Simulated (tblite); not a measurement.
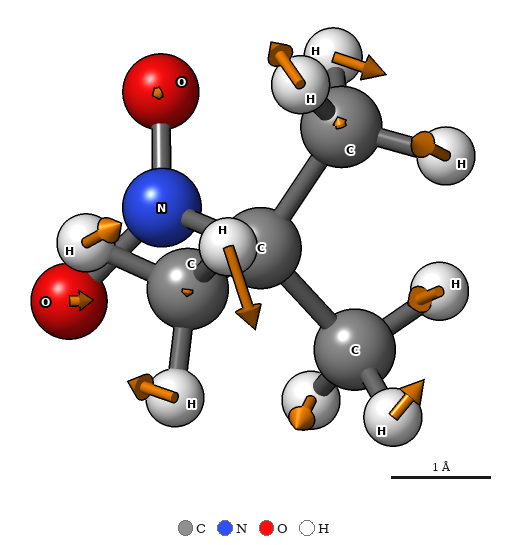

A relaxation of C4H9NO2. The starting structure is drawn; orange arrows show the displacements, at their true length. The two geometries are superimposed by the best rigid fit.

A ball-and-stick model, seen at a tilt.

Computed with GFN2-xTB geometry optimisation, gas phase (tblite). 

Atoms of which element are displaced furthest, and by how much?

Hydrogen: up to 0.91 Å, against 0.26 Å for oxygen.

What happened in the run?

The energy falls by 1.685 eV in 66 geometry steps. The atom that moves furthest after the best rigid fit is an H atom (0.91 Å). Largest moves by element: H 0.91 Å, O 0.26 Å, C 0.12 Å, N 0.05 Å. Near-neighbour distances that change, for instance: N–O 1.401 → 1.208 Å, C–C 1.472 → 1.527 Å, N–O 1.253 → 1.205 Å, C–H 1.132 → 1.088 Å. Among the angles between lasting bonds that change: C–C–H 105.1° → 110.7°, H–C–H 103.3° → 108.5°, C–C–N 111.3° → 106.4°. Among other motions, groups turn about C–C by about 40°, C–C by about 40°, C–C by about 35°.
